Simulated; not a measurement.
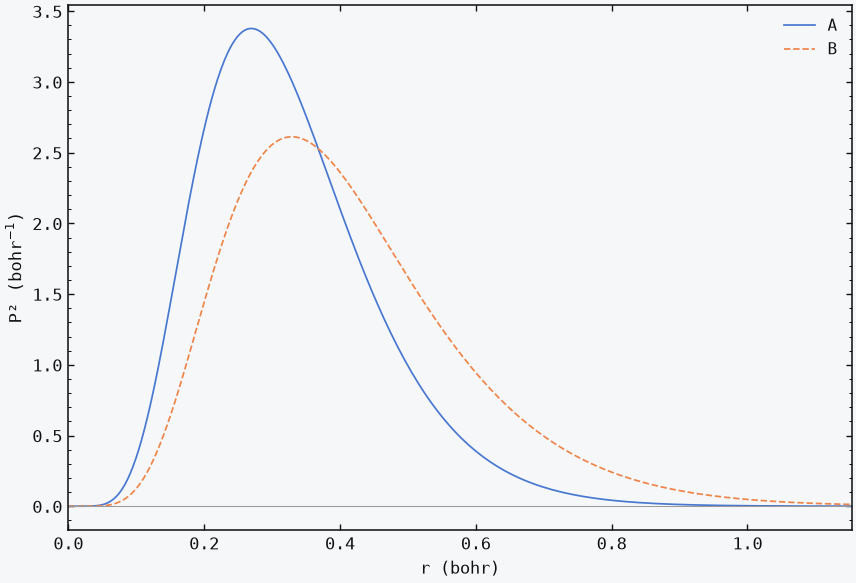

Two nuclei with the same 64 electrons, [Kr] 4d10 4f14 5s2 5p2 (5p1/2: 2), were computed: Po²⁰⁺; Pu³⁰⁺. Level of theory: Dirac Kohn-Sham, PBE, spin-unpolarised, spherical densities, finite nucleus. Computed with the in-house radial solver.

The plot shows P² of the 4f5/2 orbital in both runs (large components where relativistic).

### Which curve belongs to which run?

A is Pu³⁰⁺ (⟨r⟩ = 0.327 bohr, eigenvalue −1232 eV); B is Po²⁰⁺ (⟨r⟩ = 0.412 bohr, eigenvalue −622.0 eV). The larger nuclear charge pulls the orbital in.

Timing: two timed runs behind this took 0.14 s of wall time each, on one thread (processor not recorded).
